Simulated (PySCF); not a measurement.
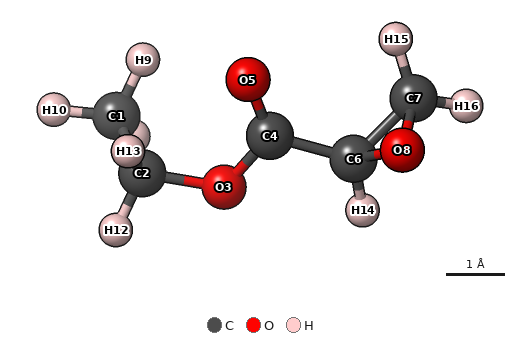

Figure 1. The input geometry (ball-and-stick view, seen at a tilt; atoms are numbered from 1 in the order of the input). Bond lengths as drawn: C–C 1.47 to 1.52 Å, C–H 1.08 to 1.09 Å and C–O 1.20 to 1.43 Å.

Run report: C5H8O3, NMR shielding calculation

The run: NMR shielding calculation of C5H8O3. Method and program: GIAO PBE0/pcSseg-1 NMR shielding, non-relativistic, gas phase (PySCF 2.14.0).

The geometry comes from this level: GFN2-xTB. Figures and captions count atoms from 1; the log counts them from 0 in places.

**The input**
```
{"job": {"kind": "nmr", "xc": "PBE0", "basis": "pcSseg-1"}, "charge": 0, "multiplicity": 1}
C     -2.474365     0.039124    -0.291569
C     -1.652239    -0.998194     0.458516
O     -0.276234    -0.960400     0.062225
C      0.496647    -0.046376     0.648755
O      0.129697     0.739419     1.479289
C      1.897230    -0.135951     0.104978
C      2.754514     1.058914     0.142630
O      2.942882    -0.000363     1.021214
H     -2.136417     1.039113    -0.031567
H     -3.521007    -0.059799    -0.018771
H     -2.372401    -0.102013    -1.364817
H     -1.983091    -2.011707     0.225091
H     -1.713243    -0.822629     1.536972
H      2.037326    -0.881864    -0.672126
H      2.352957     1.965889     0.579843
H      3.510146     1.185780    -0.624591
```

The first line tells a small driver script what to run in PySCF; the rest is the geometry in Å.

Machine: 1 CPU thread, shared host.

Launched with:
```bash
OMP_NUM_THREADS=1 python <driver script> task.json out
```

**Output**
```
coarse grid: 13648 points
cycle   1  E = -420.2069903573  dE =  1.449e+00  |g| = 9.983e-01  |ddm| = 3.535e+00
cycle   2  E = -419.7724147938  dE =  4.346e-01  |g| = 1.838e+00  |ddm| = 1.943e+00
cycle   3  E = -420.3771331506  dE = -6.047e-01  |g| = 2.797e-01  |ddm| = 1.442e+00
cycle   4  E = -420.3900542494  dE = -1.292e-02  |g| = 1.099e-01  |ddm| = 2.403e-01
cycle   5  E = -420.3920111124  dE = -1.957e-03  |g| = 2.420e-02  |ddm| = 6.799e-02
cycle   6  E = -420.3921300582  dE = -1.189e-04  |g| = 6.907e-03  |ddm| = 2.063e-02
cycle   7  E = -420.3921386264  dE = -8.568e-06  |g| = 2.065e-03  |ddm| = 5.018e-03
final grid: 132640 points
cycle   8  E = -420.4710012798  dE = -2.345e-05  |g| = 1.566e-02  |ddm| = 2.734e-02
cycle   9  E = -420.4709323101  dE =  6.897e-05  |g| = 2.521e-02  |ddm| = 2.358e-02
cycle  10  E = -420.4710438200  dE = -1.115e-04  |g| = 2.421e-03  |ddm| = 1.543e-02
cycle  11  E = -420.4710449005  dE = -1.081e-06  |g| = 4.978e-04  |ddm| = 1.679e-03
cycle  12  E = -420.4710449385  dE = -3.797e-08  |g| = 2.046e-04  |ddm| = 4.364e-04
cycle  13  E = -420.4710449468  dE = -8.304e-09  |g| = 4.007e-05  |ddm| = 1.688e-04
cycle  14  E = -420.4710449471  dE = -2.590e-10  |g| = 1.522e-05  |ddm| = 3.780e-05
```

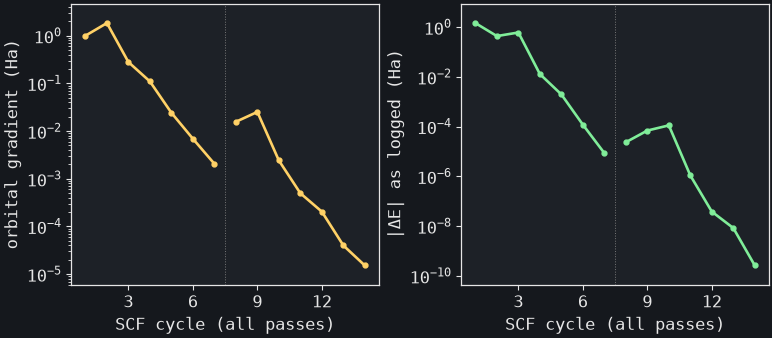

Figure 2. Convergence of the self-consistent field: orbital gradient and size of the energy change against the SCF cycle. The dotted line marks the change from a coarse to the final integration grid. The first 7 cycles use a coarse grid, the final grid takes over at cycle 8, and the field converges after 14 cycles in all.

```
converged SCF energy = -420.4710449471

GIAO shielding tensors (ppm)
atom      isotropic    diamagn.    paramagn.     s11        s22        s33       span
  0 C      170.628     249.128     -78.500    150.653    174.762    186.471     35.818
  1 C      122.754     244.522    -121.768     81.925    119.402    166.935     85.010
  2 O      110.495     403.350    -292.856    -66.369    173.497    224.356    290.725
  3 C        9.679     251.053    -241.374    -87.135     46.128     70.045    157.180
  4 O      -74.188     403.353    -477.541   -338.012   -228.313    343.761    681.773
  5 C      140.269     246.288    -106.019     93.312    134.188    193.307     99.995
  6 C      141.114     253.051    -111.937     96.162    146.412    180.767     84.605
  7 O      299.030     393.846     -94.816    122.368    365.399    409.324    286.956
  8 H       29.932      31.442      -1.510     25.174     30.324     34.297      9.123
  9 H       30.812      27.801       3.012     26.802     27.558     38.077     11.275
 10 H       30.507      30.558      -0.050     26.760     28.574     36.188      9.427
 11 H       27.754      29.274      -1.520     22.512     27.800     32.950     10.438
 12 H       26.683      30.191      -3.508     22.753     26.820     30.476      7.723
 13 H       28.675      30.610      -1.935     21.770     28.575     35.679     13.909
 14 H       28.757      30.274      -1.517     23.309     27.345     35.619     12.310
 15 H       29.014      28.605       0.409     23.753     25.653     37.636     13.883
```

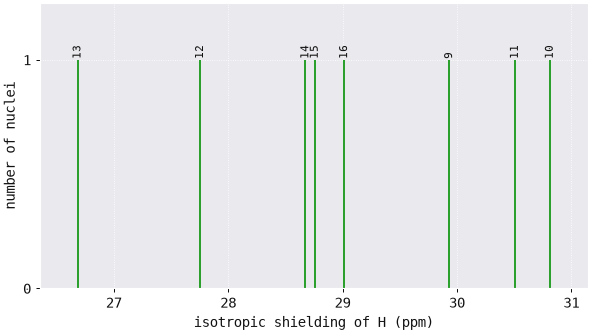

Figure 3. Isotropic shieldings of the hydrogen nuclei in this fixed geometry, labelled by atom number; shielding grows to the right, so chemical shift grows to the left. The least shielded is H13 (26.7 ppm), the most shielded H10 (30.8 ppm).

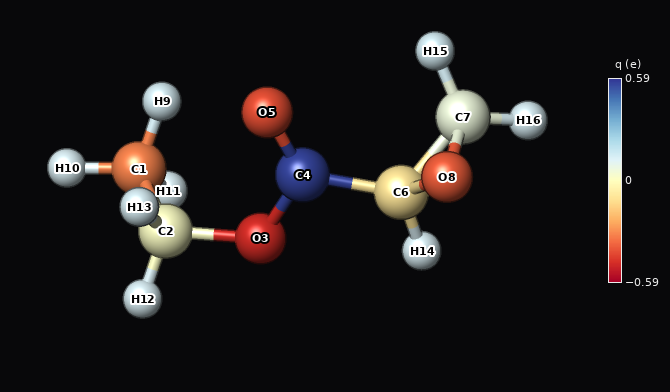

Figure 4. Mulliken charges, as the colour of each atom (ball-and-stick view, seen at a tilt; atoms are numbered from 1 in the order of the input; Mulliken charges depend strongly on the basis). By element: C −0.31 to +0.56, O −0.48 to −0.38 and H +0.12 to +0.14 e.

**Key numbers**

- outcome: converged
- total energy: −420.471045 hartree
- HOMO: −7.90 eV
- LUMO: −0.25 eV
- dipole moment: 2.91 D
- isotropic shielding, C: 9.7 to 170.6 ppm
- isotropic shielding, O: −74.2 to 299.0 ppm
- isotropic shielding, H: 26.7 to 30.8 ppm
- wall time: 22 s
- peak memory: 0.78 GiB

Hardware: one thread of Arm Neoverse V2. The machine was shared with other jobs.
